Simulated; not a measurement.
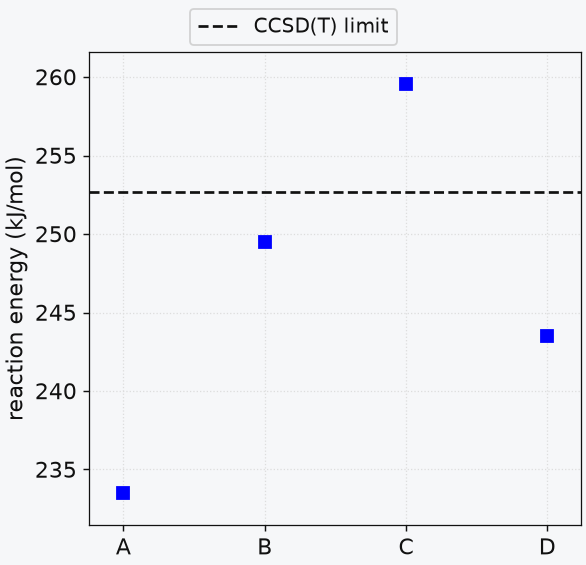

Electronic reaction energy of CH₆O₃Si (CO[SiH](O)O) → CH₄O (CO) + SiH₂O₂ (O[Si]O) [singlet] (SMILES in brackets) at several levels (functionals in def2-TZVPP unless a basis is named), isolated molecules at PBE0-D4 triple-zeta geometries, minima by their frequencies, no zero-point or thermal terms. The line is frozen-core CCSD(T) at the basis limit (MP2 extrapolated from triple and quadruple zeta, plus CCSD(T) less MP2 in a smaller set). RPA holds a correlation term that converges slowly with the basis, so part of the distance to the limit is basis error. The distance of CCSD(T)/def2-TZVPP and SCS-MP2/def2-QZVPP to the limit includes basis error.

Question: The letters stand for CCSD(T)/def2-TZVPP, HSE06, RPA and SCS-MP2/def2-QZVPP. Which is which?

Answer: A: RPA (233.5 kJ/mol); B: CCSD(T)/def2-TZVPP (249.5 kJ/mol); C: SCS-MP2/def2-QZVPP (259.5 kJ/mol); D: HSE06 (243.5 kJ/mol).

Caveats: one conformer of each flexible molecule.
